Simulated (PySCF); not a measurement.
Spin–spin coupling calculation, with input and output: C5H9AlN2

System: C5H9AlN2.
Method: BP86/STO-3G indirect spin-spin coupling, non-relativistic, gas phase (PySCF 2.14.0).

The geometry comes from this level: GFN2-xTB. It belongs to a series of runs on one base structure; here: BP86/STO-3G; aux def2-qzvpp-jkfit; level_shift 0.1. Figures and captions count atoms from 1; the log counts them from 0 in places.

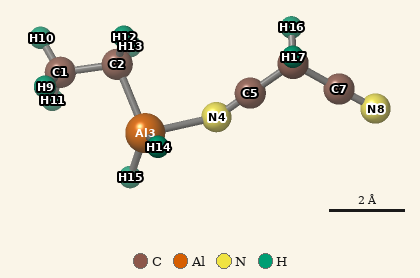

The input geometry (ball-and-stick view, seen on its broad side; atoms are numbered from 1 in the order of the input). Sticks mark near contacts.

## Input
```
{"job": {"kind": "j", "xc": "BP86", "basis": "STO-3G", "scf": {"aux": "def2-qzvpp-jkfit", "level_shift": 0.1}}, "charge": 0, "multiplicity": 1}
C     -3.181321     0.564491    -0.013860
C     -1.646167     0.668794    -0.001837
Al    -1.008840    -1.148735     0.612710
N      0.886463    -0.946342     0.023858
C      1.853575    -0.344919     0.166692
C      3.073364     0.392883     0.330652
C      4.222391    -0.435087     0.007985
N      5.134013    -1.070361    -0.244015
H     -3.556863     0.355339     0.988497
H     -3.653885     1.481922    -0.370465
H     -3.499409    -0.255498    -0.659630
H     -1.363686     1.497611     0.665502
H     -1.322630     0.986395    -1.004991
H     -0.604932    -1.320919     2.120237
H     -1.556730    -2.408651    -0.103806
H      3.066119     1.270328    -0.327223
H      3.151540     0.724778     1.372821
```

The first line tells a small driver script what to run in PySCF; the rest is the geometry in Å.

Launched with:
```bash
OMP_NUM_THREADS=1 python <driver script> task.json out
```

## What the program printed
```
final grid: 138264 points
cycle   1  E = -540.8466993604  dE =  8.817e-01  |g| = 9.141e-01  |ddm| = 5.409e+00
cycle   2  E = -539.8556747654  dE =  9.910e-01  |g| = 2.120e+00  |ddm| = 3.131e+00
cycle   3  E = -541.0400444938  dE = -1.184e+00  |g| = 4.281e-01  |ddm| = 1.804e+00
cycle   4  E = -541.0913382619  dE = -5.129e-02  |g| = 1.114e-01  |ddm| = 4.403e-01
cycle   5  E = -541.0947687631  dE = -3.431e-03  |g| = 2.679e-02  |ddm| = 1.159e-01
cycle   6  E = -541.0949210992  dE = -1.523e-04  |g| = 1.522e-02  |ddm| = 3.630e-02
cycle   7  E = -541.0949798279  dE = -5.873e-05  |g| = 3.242e-03  |ddm| = 1.579e-02
cycle   8  E = -541.0949837464  dE = -3.918e-06  |g| = 5.839e-04  |ddm| = 4.936e-03
cycle   9  E = -541.0949839394  dE = -1.930e-07  |g| = 2.285e-04  |ddm| = 1.433e-03
cycle  10  E = -541.0949839667  dE = -2.729e-08  |g| = 6.002e-05  |ddm| = 4.720e-04
cycle  11  E = -541.0949839685  dE = -1.815e-09  |g| = 1.487e-05  |ddm| = 1.392e-04
cycle  12  E = -541.0949839686  dE = -1.417e-10  |g| = 9.044e-06  |ddm| = 4.988e-05
level shift removed, Fock matrix diagonalised once more
converged SCF energy = -541.0949839686

Indirect spin-spin couplings (Hz)
  i      j    bonds     total        FC       PSO       DSO        SD
  0 C    1 C    1     19.600    20.048    -0.611     0.163         -
  0 C    2 Al   2     -3.156    -3.247     0.081     0.011         -
  0 C    3 N    3     -0.469    -0.467    -0.018     0.014     0.002
  0 C    8 H    1     97.697    97.077    -0.100     0.720         -
  0 C    9 H    1     98.756    98.189    -0.115     0.682         -
  0 C   10 H    1     98.508    97.890    -0.102     0.720         -
  0 C   11 H    2     -4.009    -3.852     0.018    -0.175         -
  0 C   12 H    2     -4.274    -4.118     0.012    -0.168         -
  0 C   13 H    3     -0.284    -0.134     0.022    -0.171         -
  0 C   14 H    3      0.791     0.805     0.005    -0.019         -
  1 C    2 Al   1     82.576    84.274    -1.796     0.098         -
  1 C    3 N    2     -1.202    -1.155    -0.030    -0.019     0.002
  1 C    4 C    3      1.650     1.651    -0.005     0.004         -
  1 C    5 C    4     -0.399    -0.401     0.002    -0.000         -
  1 C    6 C    5      0.958     0.958     0.011    -0.011         -
  1 C    8 H    2     -2.507    -2.339     0.006    -0.174         -
  1 C    9 H    2     -4.470    -4.213    -0.020    -0.237         -
  1 C   10 H    2     -2.488    -2.333     0.012    -0.167         -
  1 C   11 H    1     93.104    92.473    -0.243     0.873         -
  1 C   12 H    1     94.104    93.471    -0.246     0.879         -
  1 C   13 H    2      7.765     7.909     0.043    -0.187         -
  1 C   14 H    2      6.016     6.181     0.051    -0.217         -
  1 C   15 H    5      1.527     1.477    -0.000     0.050         -
  2 Al   3 N    1      6.611     5.861     0.817    -0.052    -0.015
  2 Al   4 C    2     -3.923    -4.393     0.540    -0.070         -
  2 Al   5 C    3      0.211     0.230     0.018    -0.037         -
  2 Al   6 C    4     -0.734    -0.717     0.004    -0.021         -
  2 Al   8 H    3      1.295     1.233    -0.007     0.069         -
  2 Al   9 H    3     11.371    11.591     0.126    -0.345         -
  2 Al  10 H    3      1.936     1.918    -0.068     0.087         -
  2 Al  11 H    2     -5.462    -5.039    -0.285    -0.139         -
  2 Al  12 H    2     -5.637    -5.288    -0.194    -0.155         -
  2 Al  13 H    1    317.350   318.608    -1.559     0.301         -
  2 Al  14 H    1    350.498   351.800    -1.577     0.275         -
  2 Al  15 H    4     -1.374    -1.209    -0.019    -0.146         -
  2 Al  16 H    4     -1.468    -1.364    -0.017    -0.088         -
  3 N    4 C    1     -6.085    -2.540    -0.111    -0.094    -3.341
  3 N    5 C    2      1.766     1.531     0.210     0.050    -0.026
  3 N    6 C    3     -0.475    -0.499     0.016     0.013    -0.005
  3 N    9 H    4     -0.678    -0.706    -0.048     0.074     0.002
  3 N   11 H    3      0.030     0.053    -0.020    -0.013     0.009
  3 N   12 H    3      0.018     0.120    -0.050    -0.077     0.024
  3 N   13 H    2     -3.622    -3.468    -0.104    -0.060     0.010
  3 N   14 H    2     -2.691    -2.489    -0.157     0.005    -0.050
  3 N   15 H    3     -0.887    -1.124     0.028     0.156     0.053
  3 N   16 H    3     -0.991    -1.229     0.034     0.157     0.047
  4 C    5 C    1     43.374    44.431    -1.337     0.280         -
  4 C    6 C    2     -5.015    -5.074    -0.018     0.077         -
  4 C    7 N    3     -0.335    -0.371     0.019     0.020    -0.004
  4 C    9 H    5      0.527     0.674     0.009    -0.155         -
  4 C   12 H    4     -0.274    -0.209    -0.116     0.051         -
  4 C   13 H    3      5.723     5.885    -0.106    -0.055         -
  4 C   14 H    3      4.106     4.249     0.205    -0.348         -
  4 C   15 H    2     -7.365    -7.410     0.057    -0.013         -
  4 C   16 H    2     -7.175    -7.241     0.063     0.002         -
  5 C    6 C    1     38.604    39.409    -1.075     0.270         -
  5 C    7 N    2      2.640     2.435     0.186     0.061    -0.043
  5 C    9 H    6     -0.214    -0.139     0.016    -0.090         -
  5 C   13 H    4     -1.541    -1.475    -0.020    -0.047         -
  5 C   15 H    1    106.593   105.592     0.079     0.922         -
  5 C   16 H    1    105.788   104.783     0.081     0.924         -
  6 C    7 N    1      6.003     9.422     0.047    -0.067    -3.399
  6 C    9 H    7      0.350     0.403     0.028    -0.081         -
  6 C   13 H    5      0.370     0.377     0.023    -0.030         -
  6 C   14 H    5      0.859     0.926     0.014    -0.081         -
  6 C   15 H    2     -7.125    -7.196     0.097    -0.025         -
  6 C   16 H    2     -7.217    -7.292     0.098    -0.023         -
  7 N   15 H    3     -0.376    -0.694     0.075     0.189     0.054
  7 N   16 H    3     -0.382    -0.700     0.074     0.189     0.055
  8 H    9 H    2    -11.367    -9.452     0.628    -2.542         -
  8 H   10 H    2    -12.093   -10.349     0.608    -2.352         -
  8 H   11 H    3      2.109     2.449     0.060    -0.400         -
  8 H   12 H    3     10.170    12.339     0.550    -2.719         -
  8 H   13 H    4      0.155     0.055    -0.066     0.166         -
  8 H   14 H    4     -0.288    -0.042     0.018    -0.264         -
  8 H   15 H    7     -0.310     0.010     0.070    -0.389         -
  8 H   16 H    7     -0.224     0.002     0.040    -0.266         -
  9 H   10 H    2    -11.437    -9.528     0.620    -2.529         -
  9 H   11 H    3      1.679     2.136     0.062    -0.518         -
  9 H   12 H    3      3.096     3.404     0.016    -0.323         -
  9 H   14 H    4     -1.324    -0.455     0.217    -1.086         -
  9 H   15 H    7      0.307     0.468     0.036    -0.197         -
  9 H   16 H    7     -0.224     0.063     0.071    -0.357         -
 10 H   11 H    3     10.047    12.220     0.554    -2.727         -
 10 H   12 H    3      1.278     1.725     0.101    -0.548         -
 10 H   13 H    4     -0.815     0.082     0.106    -1.003         -
 10 H   14 H    4      0.770    -0.098    -0.176     1.044         -
 10 H   15 H    7     -0.243     0.058     0.058    -0.359         -
 10 H   16 H    7     -0.413     0.004     0.088    -0.505         -
 11 H   12 H    2    -11.229   -10.024     0.534    -1.739         -
 11 H   13 H    3     -0.367    -0.249    -0.045    -0.072         -
 11 H   14 H    3      2.393     4.073     0.224    -1.903         -
 11 H   15 H    6      0.237    -0.049    -0.087     0.373         -
 11 H   16 H    6      0.280     0.013    -0.077     0.344         -
 12 H   13 H    3      1.949     3.424     0.208    -1.683         -
 12 H   14 H    3     -1.248    -0.581     0.073    -0.740         -
 12 H   15 H    6      0.231    -0.142    -0.125     0.497         -
 12 H   16 H    6     -0.221    -0.026     0.036    -0.231         -
 13 H   14 H    2     19.092    20.806     0.040    -1.754         -
 13 H   15 H    5      2.745     3.252     0.103    -0.609         -
 13 H   16 H    5      7.276     7.091    -0.095     0.280         -
 14 H   15 H    5     -0.676    -0.012     0.080    -0.744         -
 14 H   16 H    5      0.302     1.008     0.076    -0.782         -
 15 H   16 H    2    -15.140   -13.593     0.689    -2.237         -
```

## Results in brief

| quantity | value |
| --- | --- |
| outcome | converged |
| total energy | −541.094984 hartree |
| HOMO | −3.27 eV |
| LUMO | −0.30 eV |
| dipole moment | 4.53 D |
| hardware | 1 CPU thread, shared host |
| wall time | 17 s |
| peak memory | 0.35 GiB |

Settings chosen away from the usual ones: BP86/STO-3G; aux def2-qzvpp-jkfit; level_shift 0.1.

Hardware: one thread of Intel Xeon at 2.7 GHz. The machine was shared with other jobs.
